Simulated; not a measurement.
# Molecular dynamics of Si$_{2}$H$_{5}$F$_{3}$ (part 1 of 5)

Si$_{2}$H$_{5}$F$_{3}$, computed with RKS PBE0-D4/def2-SVP.

It belongs to a series of runs on one base structure; here: dynamics from the highest image of the converged band. Figures and captions count atoms from 1; the log counts them from 0 in places.

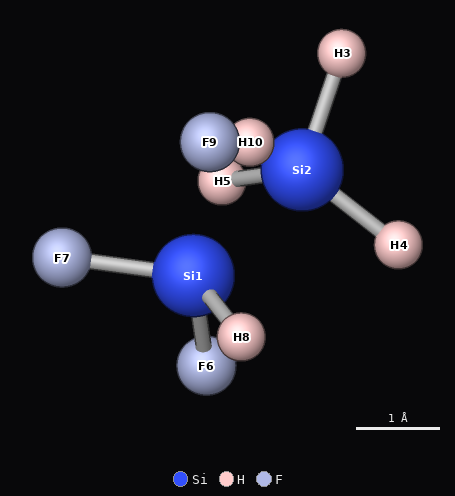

**Figure 1.** The input geometry (ball-and-stick view, seen at a tilt; atoms are numbered from 1 in the order of the input). Bond lengths as drawn: F–Si 1.61 to 1.64 Å and H–Si 1.47 to 1.50 Å.

### Key numbers

```csv
quantity,value
outcome,finished
mean temperature over the second half,998 K
trajectory,"200 steps, 100 fs"
ensemble,nve
temperature in the input,100.0 K
time step,0.5 fs
potential energy (last step),−23963.6813 eV
mean-field energy (last step),−23963.5328 eV
largest force (length of the vector) (last step),2.261 eV/Å
hardware,"2 threads of Arm Neoverse V2, 24 GiB of memory available, shared host"
wall time,7.4 min (CPU time 14 min)
peak memory,0.22 GiB
```

### Remarks

So short a trajectory is not equilibrated.

### Input
```yaml
crystal:
  periodic: [false, false, false]
  atoms:
    - { symbol: Si, position_ang: [-0.301884, -0.000456, 0.049851] }
    - { symbol: Si, position_ang: [-0.026032, 0.007804, 2.60546] }
    - { symbol: H, position_ang: [-1.122814, -0.083991, 3.620177] }
    - { symbol: H, position_ang: [0.87721, -1.165216, 2.743405] }
    - { symbol: H, position_ang: [0.672424, 1.313278, 2.729639] }
    - { symbol: F, position_ang: [1.323074, 0.139566, 0.257027] }
    - { symbol: F, position_ang: [-0.620846, 1.43139, -0.615261] }
    - { symbol: H, position_ang: [-0.372438, -1.198873, -0.800385] }
    - { symbol: F, position_ang: [-2.137941, -0.201361, 0.492079] }
    - { symbol: H, position_ang: [-1.404952, -0.126041, 1.419808] }
basis:
  gaussian: { orbitals: def2-SVP }
hamiltonian:
  xc: pbe0
  dispersion: d4
md:
  timestep: 0.5
  n_steps: 200
  ensemble: nve
  temperature: 100.0
  initial_velocities: maxwell_boltzmann
  seed: 3964
```

Command:
```bash
dft run input.yaml --threads 2 --pin off --max-ram 3072MiB --backend cpu --events-out ev --progress --plain --runs-dir out
```

### The program's output
```
Engine: dft, aarch64-unknown-linux-gnu
Functional definition: PBE0
  parameter a = 0.25
  parameter kappa = 0.804
  parameter beta = 0.06672455060314922
  exchange = (1 - a)*pbe_x(kappa = kappa, mu = beta*pi^2/3) + a*exact_x
  correlation = pbe_c(beta = beta)
1035 factors; integrals over basis functions are off by at most 4.6e-4 eV
mean field evaluation 1: about -23959.8156 eV, gradient 4.5e1 eV
mean field evaluation 2: about -23955.6797 eV, gradient 6.9e1 eV
mean field evaluation 4: about -23962.8752 eV, gradient 2.3e0 eV
mean field evaluation 8: about -23962.8860 eV, gradient 8.9e-2 eV
mean field -23962.88597910 eV, -880.6198171045 hartree, gradient 4.8e-5 eV, S^2 0.000000; 0 other end points of the search recorded, 0 dependent functions left out
the calculation of the forces begins
reference -23962.88600373 eV, -880.6198180095 hartree; 30, 30 occupied and 73, 73 virtual orbitals, 1035 factors
md step     0: t =     0.00 fs  T =   100.0 K  F+E_penalty+E_count = -23963.05362241 eV  E_kin = 0.103408 eV  conserved = -23962.95021441 eV  (25 SCF iters)
these checks for a lower state are left out or cut short: starts, cluster_reference, orbital_swaps, neighbouring_geometries, increment
1035 factors; integrals over basis functions are off by at most 4.5e-4 eV
mean field evaluation 16: about -23962.8822 eV, gradient 4.5e-1 eV
mean field -23962.88464090 eV, -880.6197679266 hartree, gradient 2.7e-5 eV, S^2 0.000000; 0 other end points of the search recorded, 0 dependent functions left out
the calculation of the forces begins
reference -23962.88466554 eV, -880.6197688321 hartree; 30, 30 occupied and 73, 73 virtual orbitals, 1035 factors
md step     1: t =     0.50 fs  T =    98.7 K  F+E_penalty+E_count = -23963.05226903 eV  E_kin = 0.102075 eV  conserved = -23962.95019380 eV  (24 SCF iters)
[... from here on the SCF iterations and repeated set-up lines of each step are left out, up to the last step ...]
md step     2: t =     1.00 fs  T =    95.1 K  F+E_penalty+E_count = -23963.04845782 eV  E_kin = 0.098308 eV  conserved = -23962.95015018 eV  (24 SCF iters)
md step     3: t =     1.50 fs  T =    89.7 K  F+E_penalty+E_count = -23963.04286325 eV  E_kin = 0.092772 eV  conserved = -23962.95009167 eV  (25 SCF iters)
md step     4: t =     2.00 fs  T =    83.5 K  F+E_penalty+E_count = -23963.03639808 eV  E_kin = 0.086370 eV  conserved = -23962.95002849 eV  (24 SCF iters)
md step     5: t =     2.50 fs  T =    77.4 K  F+E_penalty+E_count = -23963.03005753 eV  E_kin = 0.080087 eV  conserved = -23962.94997011 eV  (22 SCF iters)
md step     6: t =     3.00 fs  T =    72.4 K  F+E_penalty+E_count = -23963.02477321 eV  E_kin = 0.074850 eV  conserved = -23962.94992295 eV  (22 SCF iters)
md step     7: t =     3.50 fs  T =    69.1 K  F+E_penalty+E_count = -23963.02129594 eV  E_kin = 0.071403 eV  conserved = -23962.94989249 eV  (22 SCF iters)
md step     8: t =     4.00 fs  T =    67.9 K  F+E_penalty+E_count = -23963.02010905 eV  E_kin = 0.070227 eV  conserved = -23962.94988214 eV  (22 SCF iters)
md step     9: t =     4.50 fs  T =    69.1 K  F+E_penalty+E_count = -23963.02137921 eV  E_kin = 0.071487 eV  conserved = -23962.94989226 eV  (25 SCF iters)
md step    10: t =     5.00 fs  T =    72.6 K  F+E_penalty+E_count = -23963.02494796 eV  E_kin = 0.075027 eV  conserved = -23962.94992103 eV  (26 SCF iters)
md step    11: t =     5.50 fs  T =    77.7 K  F+E_penalty+E_count = -23963.03036043 eV  E_kin = 0.080397 eV  conserved = -23962.94996389 eV  (25 SCF iters)
md step    12: t =     6.00 fs  T =    84.1 K  F+E_penalty+E_count = -23963.03693425 eV  E_kin = 0.086918 eV  conserved = -23962.95001583 eV  (25 SCF iters)
md step    13: t =     6.50 fs  T =    90.7 K  F+E_penalty+E_count = -23963.04385705 eV  E_kin = 0.093789 eV  conserved = -23962.95006852 eV  (25 SCF iters)
md step    14: t =     7.00 fs  T =    96.9 K  F+E_penalty+E_count = -23963.05031644 eV  E_kin = 0.100204 eV  conserved = -23962.95011292 eV  (25 SCF iters)
md step    15: t =     7.50 fs  T =   102.0 K  F+E_penalty+E_count = -23963.05564309 eV  E_kin = 0.105503 eV  conserved = -23962.95014026 eV  (25 SCF iters)
md step    16: t =     8.00 fs  T =   105.7 K  F+E_penalty+E_count = -23963.05944924 eV  E_kin = 0.109305 eV  conserved = -23962.95014379 eV  (25 SCF iters)
md step    17: t =     8.50 fs  T =   107.9 K  F+E_penalty+E_count = -23963.06173524 eV  E_kin = 0.111615 eV  conserved = -23962.95012044 eV  (25 SCF iters)
md step    18: t =     9.00 fs  T =   109.1 K  F+E_penalty+E_count = -23963.06293415 eV  E_kin = 0.112862 eV  conserved = -23962.95007264 eV  (26 SCF iters)
md step    19: t =     9.50 fs  T =   110.1 K  F+E_penalty+E_count = -23963.06386845 eV  E_kin = 0.113859 eV  conserved = -23962.95000961 eV  (25 SCF iters)
md step    20: t =    10.00 fs  T =   111.9 K  F+E_penalty+E_count = -23963.06560741 eV  E_kin = 0.115662 eV  conserved = -23962.94994524 eV  (24 SCF iters)
md step    21: t =    10.50 fs  T =   115.4 K  F+E_penalty+E_count = -23963.06924753 eV  E_kin = 0.119352 eV  conserved = -23962.94989512 eV  (25 SCF iters)
md step    22: t =    11.00 fs  T =   121.6 K  F+E_penalty+E_count = -23963.07566682 eV  E_kin = 0.125795 eV  conserved = -23962.94987216 eV  (25 SCF iters)
md step    23: t =    11.50 fs  T =   131.0 K  F+E_penalty+E_count = -23963.08532532 eV  E_kin = 0.135444 eV  conserved = -23962.94988132 eV  (25 SCF iters)
md step    24: t =    12.00 fs  T =   143.4 K  F+E_penalty+E_count = -23963.09818196 eV  E_kin = 0.148264 eV  conserved = -23962.94991832 eV  (25 SCF iters)
md step    25: t =    12.50 fs  T =   158.4 K  F+E_penalty+E_count = -23963.11375297 eV  E_kin = 0.163782 eV  conserved = -23962.94997103 eV  (24 SCF iters)
md step    26: t =    13.00 fs  T =   175.3 K  F+E_penalty+E_count = -23963.13128232 eV  E_kin = 0.181256 eV  conserved = -23962.95002604 eV  (23 SCF iters)
md step    27: t =    13.50 fs  T =   193.3 K  F+E_penalty+E_count = -23963.14993854 eV  E_kin = 0.199864 eV  conserved = -23962.95007451 eV  (23 SCF iters)
md step    28: t =    14.00 fs  T =   211.6 K  F+E_penalty+E_count = -23963.16895009 eV  E_kin = 0.218835 eV  conserved = -23962.95011482 eV  (23 SCF iters)
md step    29: t =    14.50 fs  T =   229.7 K  F+E_penalty+E_count = -23963.18764087 eV  E_kin = 0.237491 eV  conserved = -23962.95015005 eV  (23 SCF iters)
md step    30: t =    15.00 fs  T =   246.8 K  F+E_penalty+E_count = -23963.20540478 eV  E_kin = 0.255223 eV  conserved = -23962.95018148 eV  (23 SCF iters)
md step    31: t =    15.50 fs  T =   262.6 K  F+E_penalty+E_count = -23963.22170822 eV  E_kin = 0.271504 eV  conserved = -23962.95020406 eV  (23 SCF iters)
md step    32: t =    16.00 fs  T =   276.6 K  F+E_penalty+E_count = -23963.23618395 eV  E_kin = 0.285976 eV  conserved = -23962.95020776 eV  (23 SCF iters)
md step    33: t =    16.50 fs  T =   288.8 K  F+E_penalty+E_count = -23963.24879713 eV  E_kin = 0.298615 eV  conserved = -23962.95018200 eV  (23 SCF iters)
md step    34: t =    17.00 fs  T =   299.7 K  F+E_penalty+E_count = -23963.25999751 eV  E_kin = 0.309874 eV  conserved = -23962.95012357 eV  (23 SCF iters)
md step    35: t =    17.50 fs  T =   310.1 K  F+E_penalty+E_count = -23963.27075531 eV  E_kin = 0.320715 eV  conserved = -23962.95004060 eV  (23 SCF iters)
md step    36: t =    18.00 fs  T =   321.5 K  F+E_penalty+E_count = -23963.28243164 eV  E_kin = 0.332482 eV  conserved = -23962.94994961 eV  (24 SCF iters)
md step    37: t =    18.50 fs  T =   335.2 K  F+E_penalty+E_count = -23963.29651003 eV  E_kin = 0.346638 eV  conserved = -23962.94987233 eV  (24 SCF iters)
md step    38: t =    19.00 fs  T =   352.4 K  F+E_penalty+E_count = -23963.31425208 eV  E_kin = 0.364423 eV  conserved = -23962.94982946 eV  (24 SCF iters)
md step    39: t =    19.50 fs  T =   373.8 K  F+E_penalty+E_count = -23963.33636219 eV  E_kin = 0.386525 eV  conserved = -23962.94983673 eV  (24 SCF iters)
md step    40: t =    20.00 fs  T =   399.2 K  F+E_penalty+E_count = -23963.36273682 eV  E_kin = 0.412836 eV  conserved = -23962.94990048 eV  (24 SCF iters)
md step    41: t =    20.50 fs  T =   427.8 K  F+E_penalty+E_count = -23963.39237097 eV  E_kin = 0.442358 eV  conserved = -23962.95001310 eV  (25 SCF iters, 3 dispersion substeps)
md step    42: t =    21.00 fs  T =   457.7 K  F+E_penalty+E_count = -23963.42349151 eV  E_kin = 0.473342 eV  conserved = -23962.95014943 eV  (24 SCF iters, 3 dispersion substeps)
md step    43: t =    21.50 fs  T =   487.1 K  F+E_penalty+E_count = -23963.45395873 eV  E_kin = 0.503690 eV  conserved = -23962.95026899 eV  (24 SCF iters, 3 dispersion substeps)
md step    44: t =    22.00 fs  T =   514.1 K  F+E_penalty+E_count = -23963.48189684 eV  E_kin = 0.531570 eV  conserved = -23962.95032716 eV  (24 SCF iters, 3 dispersion substeps)
md step    45: t =    22.50 fs  T =   537.7 K  F+E_penalty+E_count = -23963.50636632 eV  E_kin = 0.556068 eV  conserved = -23962.95029858 eV  (24 SCF iters, 3 dispersion substeps)
md step    46: t =    23.00 fs  T =   558.5 K  F+E_penalty+E_count = -23963.52773887 eV  E_kin = 0.577540 eV  conserved = -23962.95019934 eV  (24 SCF iters, 3 dispersion substeps)
md step    47: t =    23.50 fs  T =   577.7 K  F+E_penalty+E_count = -23963.54745752 eV  E_kin = 0.597372 eV  conserved = -23962.95008593 eV  (24 SCF iters, 3 dispersion substeps)
md step    48: t =    24.00 fs  T =   596.8 K  F+E_penalty+E_count = -23963.56719733 eV  E_kin = 0.617174 eV  conserved = -23962.95002349 eV  (24 SCF iters, 3 dispersion substeps)
md step    49: t =    24.50 fs  T =   616.9 K  F+E_penalty+E_count = -23963.58791689 eV  E_kin = 0.637876 eV  conserved = -23962.95004058 eV  (24 SCF iters, 3 dispersion substeps)
md step    50: t =    25.00 fs  T =   637.6 K  F+E_penalty+E_count = -23963.60946577 eV  E_kin = 0.659358 eV  conserved = -23962.95010739 eV  (24 SCF iters, 3 dispersion substeps)
md step    51: t =    25.50 fs  T =   658.4 K  F+E_penalty+E_count = -23963.63101320 eV  E_kin = 0.680847 eV  conserved = -23962.95016589 eV  (28 SCF iters, 3 dispersion substeps)
md step    52: t =    26.00 fs  T =   678.6 K  F+E_penalty+E_count = -23963.65188810 eV  E_kin = 0.701713 eV  conserved = -23962.95017530 eV  (28 SCF iters, 3 dispersion substeps)
md step    53: t =    26.50 fs  T =   698.2 K  F+E_penalty+E_count = -23963.67217296 eV  E_kin = 0.722037 eV  conserved = -23962.95013562 eV  (28 SCF iters, 3 dispersion substeps)
md step    54: t =    27.00 fs  T =   718.1 K  F+E_penalty+E_count = -23963.69269681 eV  E_kin = 0.742619 eV  conserved = -23962.95007785 eV  (28 SCF iters, 3 dispersion substeps)
md step    55: t =    27.50 fs  T =   739.3 K  F+E_penalty+E_count = -23963.71454338 eV  E_kin = 0.764501 eV  conserved = -23962.95004231 eV  (27 SCF iters, 3 dispersion substeps)
md step    56: t =    28.00 fs  T =   762.4 K  F+E_penalty+E_count = -23963.73841301 eV  E_kin = 0.788355 eV  conserved = -23962.95005791 eV  (28 SCF iters, 3 dispersion substeps)
md step    57: t =    28.50 fs  T =   787.2 K  F+E_penalty+E_count = -23963.76414584 eV  E_kin = 0.814012 eV  conserved = -23962.95013416 eV  (28 SCF iters, 3 dispersion substeps)
md step    58: t =    29.00 fs  T =   812.6 K  F+E_penalty+E_count = -23963.79056008 eV  E_kin = 0.840301 eV  conserved = -23962.95025867 eV  (28 SCF iters, 3 dispersion substeps)
md step    59: t =    29.50 fs  T =   836.7 K  F+E_penalty+E_count = -23963.81565372 eV  E_kin = 0.865257 eV  conserved = -23962.95039680 eV  (27 SCF iters, 3 dispersion substeps)
md step    60: t =    30.00 fs  T =   857.4 K  F+E_penalty+E_count = -23963.83716056 eV  E_kin = 0.886662 eV  conserved = -23962.95049843 eV  (28 SCF iters, 3 dispersion substeps)
md step    61: t =    30.50 fs  T =   873.1 K  F+E_penalty+E_count = -23963.85336209 eV  E_kin = 0.902850 eV  conserved = -23962.95051175 eV  (26 SCF iters, 3 dispersion substeps)
md step    62: t =    31.00 fs  T =   883.4 K  F+E_penalty+E_count = -23963.86390861 eV  E_kin = 0.913499 eV  conserved = -23962.95040938 eV  (27 SCF iters, 3 dispersion substeps)
md step    63: t =    31.50 fs  T =   889.7 K  F+E_penalty+E_count = -23963.87022345 eV  E_kin = 0.920003 eV  conserved = -23962.95022071 eV  (27 SCF iters, 3 dispersion substeps)
md step    64: t =    32.00 fs  T =   894.5 K  F+E_penalty+E_count = -23963.87505888 eV  E_kin = 0.925027 eV  conserved = -23962.95003164 eV  (28 SCF iters, 3 dispersion substeps)
md step    65: t =    32.50 fs  T =   900.6 K  F+E_penalty+E_count = -23963.88121469 eV  E_kin = 0.931277 eV  conserved = -23962.94993743 eV  (29 SCF iters, 3 dispersion substeps)
md step    66: t =    33.00 fs  T =   909.2 K  F+E_penalty+E_count = -23963.89011811 eV  E_kin = 0.940140 eV  conserved = -23962.94997779 eV  (28 SCF iters, 3 dispersion substeps)
md step    67: t =    33.50 fs  T =   919.8 K  F+E_penalty+E_count = -23963.90124641 eV  E_kin = 0.951141 eV  conserved = -23962.95010500 eV  (28 SCF iters, 3 dispersion substeps)
md step    68: t =    34.00 fs  T =   930.9 K  F+E_penalty+E_count = -23963.91281077 eV  E_kin = 0.962584 eV  conserved = -23962.95022660 eV  (28 SCF iters, 3 dispersion substeps)
md step    69: t =    34.50 fs  T =   940.8 K  F+E_penalty+E_count = -23963.92310689 eV  E_kin = 0.972832 eV  conserved = -23962.95027480 eV  (28 SCF iters, 3 dispersion substeps)
md step    70: t =    35.00 fs  T =   948.9 K  F+E_penalty+E_count = -23963.93153103 eV  E_kin = 0.981289 eV  conserved = -23962.95024172 eV  (28 SCF iters, 3 dispersion substeps)
md step    71: t =    35.50 fs  T =   956.0 K  F+E_penalty+E_count = -23963.93870760 eV  E_kin = 0.988540 eV  conserved = -23962.95016723 eV  (28 SCF iters, 3 dispersion substeps)
md step    72: t =    36.00 fs  T =   962.9 K  F+E_penalty+E_count = -23963.94587211 eV  E_kin = 0.995764 eV  conserved = -23962.95010859 eV  (28 SCF iters, 3 dispersion substeps)
md step    73: t =    36.50 fs  T =   970.8 K  F+E_penalty+E_count = -23963.95399314 eV  E_kin = 1.003885 eV  conserved = -23962.95010788 eV  (28 SCF iters, 3 dispersion substeps)
md step    74: t =    37.00 fs  T =   979.5 K  F+E_penalty+E_count = -23963.96309741 eV  E_kin = 1.012919 eV  conserved = -23962.95017862 eV  (28 SCF iters, 3 dispersion substeps)
md step    75: t =    37.50 fs  T =   988.1 K  F+E_penalty+E_count = -23963.97204889 eV  E_kin = 1.021747 eV  conserved = -23962.95030222 eV  (28 SCF iters, 3 dispersion substeps)
md step    76: t =    38.00 fs  T =   994.5 K  F+E_penalty+E_count = -23963.97886485 eV  E_kin = 1.028437 eV  conserved = -23962.95042826 eV  (28 SCF iters, 3 dispersion substeps)
md step    77: t =    38.50 fs  T =   997.1 K  F+E_penalty+E_count = -23963.98152509 eV  E_kin = 1.031037 eV  conserved = -23962.95048844 eV  (28 SCF iters, 3 dispersion substeps)
md step    78: t =    39.00 fs  T =   994.7 K  F+E_penalty+E_count = -23963.97904196 eV  E_kin = 1.028616 eV  conserved = -23962.95042641 eV  (28 SCF iters, 3 dispersion substeps)
md step    79: t =    39.50 fs  T =   988.4 K  F+E_penalty+E_count = -23963.97231837 eV  E_kin = 1.022080 eV  conserved = -23962.95023838 eV  (28 SCF iters, 3 dispersion substeps)
md step    80: t =    40.00 fs  T =   980.8 K  F+E_penalty+E_count = -23963.96417819 eV  E_kin = 1.014180 eV  conserved = -23962.94999830 eV  (26 SCF iters, 3 dispersion substeps)
md step    81: t =    40.50 fs  T =   975.2 K  F+E_penalty+E_count = -23963.95822788 eV  E_kin = 1.008399 eV  conserved = -23962.94982894 eV  (28 SCF iters, 3 dispersion substeps)
md step    82: t =    41.00 fs  T =   974.0 K  F+E_penalty+E_count = -23963.95701298 eV  E_kin = 1.007192 eV  conserved = -23962.94982148 eV  (28 SCF iters, 3 dispersion substeps)
md step    83: t =    41.50 fs  T =   977.4 K  F+E_penalty+E_count = -23963.96067322 eV  E_kin = 1.010710 eV  conserved = -23962.94996357 eV  (28 SCF iters, 3 dispersion substeps)
md step    84: t =    42.00 fs  T =   983.4 K  F+E_penalty+E_count = -23963.96710464 eV  E_kin = 1.016948 eV  conserved = -23962.95015625 eV  (28 SCF iters, 3 dispersion substeps)
md step    85: t =    42.50 fs  T =   989.4 K  F+E_penalty+E_count = -23963.97343120 eV  E_kin = 1.023141 eV  conserved = -23962.95029018 eV  (28 SCF iters, 3 dispersion substeps)
md step    86: t =    43.00 fs  T =   993.5 K  F+E_penalty+E_count = -23963.97764313 eV  E_kin = 1.027326 eV  conserved = -23962.95031686 eV  (29 SCF iters, 3 dispersion substeps)
md step    87: t =    43.50 fs  T =   995.2 K  F+E_penalty+E_count = -23963.97936596 eV  E_kin = 1.029111 eV  conserved = -23962.95025507 eV  (29 SCF iters, 3 dispersion substeps)
md step    88: t =    44.00 fs  T =   995.5 K  F+E_penalty+E_count = -23963.97958579 eV  E_kin = 1.029424 eV  conserved = -23962.95016197 eV  (29 SCF iters, 3 dispersion substeps)
md step    89: t =    44.50 fs  T =   995.7 K  F+E_penalty+E_count = -23963.97977221 eV  E_kin = 1.029677 eV  conserved = -23962.95009475 eV  (29 SCF iters, 3 dispersion substeps)
md step    90: t =    45.00 fs  T =   996.9 K  F+E_penalty+E_count = -23963.98097220 eV  E_kin = 1.030883 eV  conserved = -23962.95008915 eV  (28 SCF iters, 3 dispersion substeps)
md step    91: t =    45.50 fs  T =   999.1 K  F+E_penalty+E_count = -23963.98324859 eV  E_kin = 1.033101 eV  conserved = -23962.95014780 eV  (29 SCF iters, 3 dispersion substeps)
md step    92: t =    46.00 fs  T =  1001.3 K  F+E_penalty+E_count = -23963.98564492 eV  E_kin = 1.035406 eV  conserved = -23962.95023861 eV  (29 SCF iters, 3 dispersion substeps)
md step    93: t =    46.50 fs  T =  1002.2 K  F+E_penalty+E_count = -23963.98670194 eV  E_kin = 1.036398 eV  conserved = -23962.95030348 eV  (29 SCF iters, 3 dispersion substeps)
md step    94: t =    47.00 fs  T =  1001.0 K  F+E_penalty+E_count = -23963.98538067 eV  E_kin = 1.035099 eV  conserved = -23962.95028173 eV  (29 SCF iters, 3 dispersion substeps)
md step    95: t =    47.50 fs  T =   997.8 K  F+E_penalty+E_count = -23963.98199735 eV  E_kin = 1.031848 eV  conserved = -23962.95014947 eV  (29 SCF iters, 3 dispersion substeps)
md step    96: t =    48.00 fs  T =   994.7 K  F+E_penalty+E_count = -23963.97855199 eV  E_kin = 1.028596 eV  conserved = -23962.94995643 eV  (29 SCF iters, 3 dispersion substeps)
md step    97: t =    48.50 fs  T =   994.3 K  F+E_penalty+E_count = -23963.97795043 eV  E_kin = 1.028139 eV  conserved = -23962.94981148 eV  (29 SCF iters, 3 dispersion substeps)
md step    98: t =    49.00 fs  T =   998.5 K  F+E_penalty+E_count = -23963.98235267 eV  E_kin = 1.032540 eV  conserved = -23962.94981232 eV  (29 SCF iters, 3 dispersion substeps)
md step    99: t =    49.50 fs  T =  1007.4 K  F+E_penalty+E_count = -23963.99173489 eV  E_kin = 1.041772 eV  conserved = -23962.94996246 eV  (25 SCF iters, 3 dispersion substeps)
md step   100: t =    50.00 fs  T =  1018.9 K  F+E_penalty+E_count = -23964.00383281 eV  E_kin = 1.053662 eV  conserved = -23962.95017039 eV  (29 SCF iters, 3 dispersion substeps)
md step   101: t =    50.50 fs  T =  1030.1 K  F+E_penalty+E_count = -23964.01551580 eV  E_kin = 1.065196 eV  conserved = -23962.95031963 eV  (29 SCF iters, 3 dispersion substeps)
md step   102: t =    51.00 fs  T =  1038.8 K  F+E_penalty+E_count = -23964.02451732 eV  E_kin = 1.074165 eV  conserved = -23962.95035280 eV  (28 SCF iters, 3 dispersion substeps)
md step   103: t =    51.50 fs  T =  1044.5 K  F+E_penalty+E_count = -23964.03033736 eV  E_kin = 1.080050 eV  conserved = -23962.95028722 eV  (29 SCF iters, 3 dispersion substeps)
```
